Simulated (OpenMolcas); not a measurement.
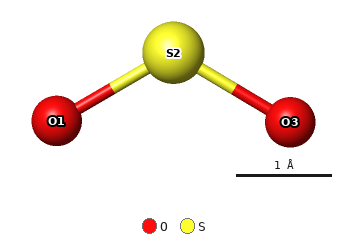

Fig. 1: The structure (ball-and-stick view, seen on its broad side; atoms are numbered from 1 in the order of the input). Bond lengths as drawn: O–S 1.43 Å.

## Run report: SO₂, spin-orbit calculation (part 1 of 4)

SO₂, SMILES O=S=O, computed with CASSCF/ANO-RCC-VDZ, DKH2 (OpenMolcas 26.06).

The geometry comes from this level: PBE0-D4/def2-TZVP.

The input
```
>>> EXPORT MOLCAS_PRINT=2
&GATEWAY
Coord
3
angstrom
O       -0.974420       0.645900      -0.459510
S        0.269520       0.357380       0.186790
O        0.704900      -1.003280       0.272720
Basis
ANO-RCC-VDZ
Group
NoSym
AMFI
AngMom
0.0 0.0 0.0
&SEWARD
&RASSCF
FileOrb
$CurrDir/step2.RasOrb
Spin
1
Nactel
4 0 0
Inactive
14
Ras2
4
OrbListing
Nothing
OrbAppear
Compact
>>> COPY $Project.JobIph JOB001
&RASSCF
FileOrb
$CurrDir/step2.RasOrb
Spin
3
Nactel
4 0 0
Inactive
14
Ras2
4
CIRoot
2 2 1
OrbListing
Nothing
OrbAppear
Compact
>>> COPY $Project.JobIph JOB002
&RASSI
NrOfJobIphs
2 all
SpinOrbit
SOCoupling
0
```

Hardware: 1 thread of Intel Xeon @ 2.50GHz (Skylake/Cascade Lake), 160 GiB of memory available, shared host.

Launch command:
```bash
export MOLCAS_MEM=1860
pymolcas step10.inp > step10.log
```

What the program printed
```
--- Start Module: gateway ---

                                              &GATEWAY

                       available to each process: 1.9 GB of memory, 1 thread

++    Symmetry information:
      ---------------------

                    Character Table for C1

                             E
                    a        1  x, y, xy, Rz, z, xz, Ry, yz, Rx, I
--

++    Basis set information:
      ----------------------

      Basis set label: O.ANO-RCC...3S2P.

      Electronic valence basis set:
      ------------------
      Associated Effective Charge   8.000000 au
      Associated Actual Charge      8.000000 au
      Nuclear Model: Point charge

      Shell  nPrim  nBasis  Cartesian Spherical Contaminant
         s      14       3        X
         p       9       2        X

      Basis set label: S.ANO-RCC...4S3P.

      Electronic valence basis set:
      ------------------
      Associated Effective Charge  16.000000 au
      Associated Actual Charge     16.000000 au
      Nuclear Model: Point charge

      Shell  nPrim  nBasis  Cartesian Spherical Contaminant
         s      17       4        X
         p      12       3        X

      Basis set label: O.ANO-RCC...3S2P.

      Electronic valence basis set:
      ------------------
      Associated Effective Charge   8.000000 au
      Associated Actual Charge      8.000000 au
      Nuclear Model: Point charge

      Shell  nPrim  nBasis  Cartesian Spherical Contaminant
         s      14       3        X
         p       9       2        X
--

++    Molecular structure info:
      -------------------------

                    ************************************************
                    **** Cartesian Coordinates / bohr, angstrom ****
                    ************************************************

     Center  Label                x              y              z                     x              y              z
        1      O1              -1.841387       1.220574      -0.868348             -0.974420       0.645900      -0.459510
        2      S2               0.509319       0.675350       0.352982              0.269520       0.357380       0.186790
        3      O3               1.332068      -1.895924       0.515366              0.704900      -1.003280       0.272720

                    ***************************************
                    *    InterNuclear Distances / bohr    *
                    ***************************************

               1 O1            2 S2            3 O3
    1 O1       0.000000
    2 S2       2.704577        0.000000
    3 O3       4.658116        2.704577        0.000000

                    *******************************************
                    *    InterNuclear Distances / angstrom    *
                    *******************************************

               1 O1            2 S2            3 O3
    1 O1       0.000000
    2 S2       1.431200        0.000000
    3 O3       2.464969        1.431201        0.000000

                    **************************************
                    *    Valence Bond Angles / degree    *
                    **************************************
                          Atom centers                 Phi
                      1 O1       2 S2       3 O3       118.89
--

            Nuclear Potential Energy            108.39382181 au

--- Stop Module: gateway /rc=_RC_ALL_IS_WELL_ ---

--- Start Module: seward ---

                                              &SEWARD

                       available to each process: 1.9 GB of memory, 1 thread

               SEWARD will generate:
                  Multipole Moment integrals up to order  2
                  Kinetic Energy integrals
                  Nuclear Attraction integrals (point charge)
                  One-Electron Hamiltonian integrals
                  Velocity integrals
                  Relativistic Douglas-Kroll-Hess integrals:
                    - Parametrization         : EXP
                    - DKH order of Hamiltonian: 2
                    - DKH order of Properties : 0
                         - multipole moment operators
                         - electric potential operators
                         - contact operators
                  Orbital angular momentum around (  0.0000   0.0000   0.0000 )
                  Velocity quadrupole around (  0.1272   0.1687   0.0882 )
                  Atomic mean-field integrals
                  Two-Electron Repulsion integrals

                   Integrals are discarded if absolute value <: 1.00E-14
                   Integral cutoff threshold is set to       <: 1.00E-16

            Nuclear Potential Energy            108.39382181 au

      Basis set specifications :
      Symmetry species         a
      Basis functions           31

--- Stop Module: seward /rc=_RC_ALL_IS_WELL_ ---
--- Module seward spent 1 second ---

--- Start Module: rasscf ---

                                              &RASSCF

                       available to each process: 1.9 GB of memory, 1 thread

      Header of the ONEINT file:
      --------------------------

      OrdInt status: non-squared

      Cartesian coordinates in angstrom:
      -----------------------------------------------------
      No.  Label        X            Y            Z
      -----------------------------------------------------
       1   O1        -0.97442000   0.64590000  -0.45951000
       2   S2         0.26952000   0.35738000   0.18679000
       3   O3         0.70490000  -1.00328000   0.27272000
      -----------------------------------------------------
      Nuclear repulsion energy =  108.39382181

++    Wave function specifications:
      -----------------------------

      Number of closed shell electrons          28
      Number of electrons in active shells       4
      Max number of holes in RAS1 space          0
      Max nr of electrons in RAS3 space          0
      Number of inactive orbitals               14
      Number of active orbitals                  4
      Number of secondary orbitals              13
      Spin quantum number                      0.0
      State symmetry                             1
--

++    Orbital specifications:
      -----------------------

      Symmetry species                           1
                                                 a
      Frozen orbitals                            0
      Inactive orbitals                         14
      Active orbitals                            4
      RAS1 orbitals                              0
      RAS2 orbitals                              4
      RAS3 orbitals                              0
      Secondary orbitals                        13
      Deleted orbitals                           0
      Number of basis functions                 31
--

++    CI expansion specifications:
      ----------------------------

      Number of CSFs                            20
      Number of spin combinations               21
      Number of determinants                    36
      Number of root(s) required                 1
      Root chosen for geometry opt.              1
      CI root used                               1

      highest root included in the CI            1
      max. size of the explicit Hamiltonian     20
--

++    Optimization specifications:
      ----------------------------

      RASSCF algorithm: Conventional
      Maximum number of macro iterations       200
      Maximum number of SX iterations          100
      Threshold for RASSCF energy            1.000E-08
      Threshold for max MO rotation          1.000E-01
      Threshold for max BLB element          1.000E-04
      Level shift parameter                  5.000E-01
      Make Quasi-Newton update
--

      The MO-coefficients are taken from the file:
      step2.RasOrb
      Title: RASSCF average (pseudo-natural) orbitals

      Total molecular charge    0.00

      ************************************************************************************************************************
      *                                            Wave function control section                                             *
      ************************************************************************************************************************

                                         RASSCF iterations: Energy and convergence statistics
                                         ----------------------------------------------------

          iter iter root      energy       change     param      element    value   shift minimum  type update hh:mm:ss
 Nr of preliminary CI iterations:   1
        1   1    4    1  -548.23738850    0.00E+00  -1.56E-04   12  18 1  2.47E-05   0.00   0.00    SX    NO    0:00:00
        2   1    4    1  -548.23738851   -1.15E-08*  2.00E-04   13  17 1 -2.19E-05   0.00   0.00    SX    NO    0:00:00
        3   1    4    1  -548.23738853   -1.54E-08* -2.51E-04   12  18 1  1.35E-05   0.00   0.00    SX    NO    0:00:00
        4   1    4    1  -548.23738855   -2.41E-08*  3.21E-04   13  15 1 -1.74E-05   0.00   0.00    SX    NO    0:00:00
        5   1    4    1  -548.23738859   -3.83E-08*  4.80E-04   13  15 1 -2.15E-05   0.00   2.50    LS   YES    0:00:00
        6   1    5    1  -548.23738866   -7.25E-08*  7.19E-04   13  17 1  2.96E-05   0.00   2.50    LS   YES    0:00:00
        7   1    5    1  -548.23738881   -1.43E-07*  2.55E-03   13  17 1  6.64E-05   0.00   2.50    QN   YES    0:00:00
        8   1    5    1  -548.23738848    3.26E-07*  2.65E-03   12  18 1  7.37E-05   0.00  -0.50    LS   YES    0:00:00
        9   1    5    1  -548.23738883   -3.50E-07*  3.92E-03   13  17 1  6.62E-05   0.00   2.50    LS   YES    0:00:00
       10   1    5    1  -548.23739048   -1.65E-06*  6.52E-03   13  15 1 -9.26E-05   0.00   2.50    QN   YES    0:00:00
       11   1    5    1  -548.23738848    2.00E-06*  6.68E-03   14  25 1  1.59E-04*  0.00  -0.50    LS   YES    0:00:00
       12   1    5    1  -548.23739057   -2.09E-06*  9.66E-03   13  15 1 -9.49E-05   0.00   2.50    LS   YES    0:00:00
       13   1    6    1  -548.23740043   -9.86E-06*  1.54E-02   13  17 1  2.71E-04*  0.00   2.50    QN   YES    0:00:00
       14   1    5    1  -548.23738850    1.19E-05*  1.53E-02   14  25 1  4.36E-04*  0.00  -0.50    LS   YES    0:00:00
       15   1    6    1  -548.23740021   -1.17E-05*  2.11E-02   13  17 1  2.70E-04*  0.00   2.50    LS   YES    0:00:00
       16   1    6    1  -548.23745016   -4.99E-05*  3.27E-02   13  15 1 -5.40E-04*  0.00   2.50    QN   YES    0:00:00
       17   1    6    1  -548.23738936    6.08E-05*  3.05E-02   14  25 1  1.02E-03*  0.00  -0.50    LS   YES    0:00:00
       18   1    6    1  -548.23744292   -5.36E-05*  3.90E-02   13  15 1 -5.06E-04*  0.00   2.50    LS   YES    0:00:00
       19   1    7    1  -548.23762966   -1.87E-04*  5.79E-02   13  15 1 -1.08E-03*  0.00   2.50    QN   YES    0:00:00
       20   1    6    1  -548.23739961    2.30E-04*  4.95E-02   14  25 1  2.06E-03*  0.00  -0.50    LS   YES    0:00:00
       21   1    6    1  -548.23757861   -1.79E-04*  5.82E-02   13  15 1 -9.57E-04*  0.00   2.50    LS   YES    0:00:00
       22   1    7    1  -548.23805755   -4.79E-04*  8.51E-02   13  15 1 -1.80E-03*  0.00   2.50    QN   YES    0:00:00
       23   1    6    1  -548.23745352    6.04E-04*  6.71E-02   14  25 1  3.33E-03*  0.00  -0.50    LS   YES    0:00:00
       24   1    7    1  -548.23787849   -4.25E-04*  7.32E-02   13  15 1 -1.54E-03*  0.00   2.50    LS   YES    0:00:00
       25   1    7    1  -548.23876158   -8.83E-04* -1.09E-01*  13  15 1 -2.53E-03*  0.00   2.50    QN   YES    0:00:00
       26   1    7    1  -548.23759439    1.17E-03* -8.06E-02   14  25 1  4.61E-03*  0.00  -0.50    LS   YES    0:00:00
       27   1    7    1  -548.23836033   -7.66E-04* -8.34E-02   13  15 1 -2.15E-03*  0.00   2.50    LS   YES    0:00:00
       28   1    8    1  -548.23967077   -1.31E-03* -1.31E-01*  13  15 1 -3.15E-03*  0.00   2.50    QN   YES    0:00:00
       29   1    7    1  -548.23782565    1.85E-03* -9.09E-02   14  25 1  5.70E-03*  0.00  -0.50    LS   YES    0:00:00
       30   1    7    1  -548.23897504   -1.15E-03* -9.05E-02   13  15 1 -2.69E-03*  0.00   2.50    LS   YES    0:00:00
       31   1    8    1  -548.24067435   -1.70E-03* -1.49E-01*  13  15 1 -3.60E-03*  0.00   2.50    QN   YES    0:00:00
       32   1    7    1  -548.23809522    2.58E-03* -9.89E-02   14  25 1  6.73E-03*  0.00  -0.50    LS   YES    0:00:00
       33   1    8    1  -548.23963145   -1.54E-03* -9.53E-02   14  25 1 -3.43E-03*  0.00   2.50    LS   YES    0:00:00
       34   1    8    1  -548.24166518   -2.03E-03* -1.66E-01*  14  25 1 -4.15E-03*  0.00   2.50    QN   YES    0:00:00
       35   1    7    1  -548.23834231    3.32E-03* -1.05E-01*  14  25 1  7.54E-03*  0.00  -0.50    LS   YES    0:00:00
       36   1    8    1  -548.24024185   -1.90E-03* -9.79E-02   14  25 1 -4.21E-03*  0.00   2.50    LS   YES    0:00:00
       37   1    8    1  -548.24254374   -2.30E-03* -1.78E-01*  14  25 1 -4.84E-03*  0.00   2.50    QN   YES    0:00:00
       38   1    8    1  -548.23850912    4.03E-03* -1.07E-01*  14  25 1  8.51E-03*  0.00  -0.50    LS   YES    0:00:00
       39   1    8    1  -548.24073345   -2.22E-03* -9.83E-02   14  25 1 -4.90E-03*  0.00   2.50    LS   YES    0:00:00
       40   1    8    1  -548.24325025   -2.52E-03* -1.84E-01*  14  25 1 -5.43E-03*  0.00   2.42    QN   YES    0:00:00
       41   1    8    1  -548.23861089    4.64E-03* -1.08E-01*  14  25 1  9.18E-03*  0.00  -0.50    LS   YES    0:00:00
       42   1    8    1  -548.24109967   -2.49E-03* -1.89E-01*  14  25 1 -5.53E-03*  0.00   2.50    QN   YES    0:00:00
       43   1   12    1  -548.24557217   -4.47E-03* -6.91E-02   14  25 1 -3.38E-02*  0.00   1.09    QN   YES    0:00:00
       44   1   10    1  -548.24334822    2.22E-03* -5.65E-02   14  25 1 -3.21E-02*  0.00  -0.50    LS   YES    0:00:00
       45   1    8    1  -548.24531240   -1.96E-03* -1.37E-01*  14  25 1 -1.58E-02*  0.00   1.72    QN   YES    0:00:00
       46   1    8    1  -548.24724309   -1.93E-03* -5.53E-02   14  25 1 -2.71E-02*  0.00   1.08    QN   YES    0:00:00
       47   1   12    1  -548.24875283   -1.51E-03* -6.10E-02   14  25 1 -1.45E-02*  0.00   2.50    LS   YES    0:00:00
       48   1   12    1  -548.24966076   -9.08E-04* -6.22E-02   13  17 1 -8.29E-03*  0.00   1.38    QN   YES    0:00:00
       49   1   10    1  -548.25093470   -1.27E-03* -6.91E-02   13  17 1 -5.28E-03*  0.00   1.54    QN   YES    0:00:00
       50   1    9    1  -548.25148562   -5.51E-04* -2.84E-02   11  18 1  2.52E-03*  0.00   1.45    LS   YES    0:00:00
       51   1    9    1  -548.25155124   -6.56E-05*  1.76E-02   12  27 1 -2.86E-03*  0.00   1.18    QN   YES    0:00:00
       52   1    9    1  -548.25162136   -7.01E-05*  2.16E-02    8  18 1 -1.41E-03*  0.00   1.55    QN   YES    0:00:00
       53   1    9    1  -548.25166456   -4.32E-05*  8.40E-03   13  17 1  1.42E-03*  0.00   1.03    QN   YES    0:00:00
       54   1    8    1  -548.25167889   -1.43E-05*  1.28E-02   16  19 1  6.54E-04*  0.00   2.01    QN   YES    0:00:00
       55   1    8    1  -548.25169393   -1.50E-05*  9.14E-03   14  18 1 -7.94E-04*  0.00   1.54    QN   YES    0:00:00
       56   1    8    1  -548.25170066   -6.73E-06* -5.89E-03   14  18 1 -8.24E-04*  0.00   1.51    QN   YES    0:00:00
       57   1    8    1  -548.25170417   -3.50E-06* -2.77E-03   14  18 1 -4.36E-04*  0.00   1.37    QN   YES    0:00:00
       58   1    7    1  -548.25170554   -1.37E-06* -9.82E-04   13  17 1  1.07E-04*  0.00   1.31    QN   YES    0:00:00
       59   1    7    1  -548.25170591   -3.73E-07*  4.71E-04   14  18 1  8.47E-05   0.00   1.25    QN   YES    0:00:00
       60   1    6    1  -548.25170600   -8.53E-08*  2.56E-04   14  18 1  7.13E-05   0.00   1.29    QN   YES    0:00:00
       61   1    6    1  -548.25170602   -2.24E-08*  1.09E-04   14  18 1  2.73E-05   0.00   1.15    QN   YES    0:00:00
       62   1    6    1  -548.25170603   -3.68E-09  -1.04E-04   12  23 1  1.48E-05   0.00   1.29    QN   YES    0:00:00
      Convergence after 62 iterations
       63   1    6    1  -548.25170603   -9.52E-10  -1.04E-04   14  18 1 -5.90E-06   0.00   1.29    QN   YES    0:00:00

      ************************************************************************************************************************
                                                      Wave function printout:
                       occupation of active orbitals, and spin coupling of open shells (u,d: Spin up or down)
      ************************************************************************************************************************

      Note: transformation to natural orbitals
      has been made, which may change the order of the CSFs.

      printout of CI-coefficients larger than  0.05 for root  1
      energy=    -548.251706
      conf/sym  1111     Coeff  Weight
             1  2200   0.96336 0.92805
             8  2002  -0.08266 0.00683
            10  udud   0.09394 0.00882
            12  0220  -0.21284 0.04530
            15  uudd  -0.09495 0.00902

      Natural orbitals and occupation numbers for root  1
      sym 1:   1.888000   1.965159   0.112067   0.034774
```

Time and hardware: the OpenMolcas run behind this (3 atoms in its input) needed 9.6 s of wall time on one thread of Intel Xeon Platinum 8259CL (Skylake/Cascade Lake). The machine was shared with other jobs, which can slow a run.
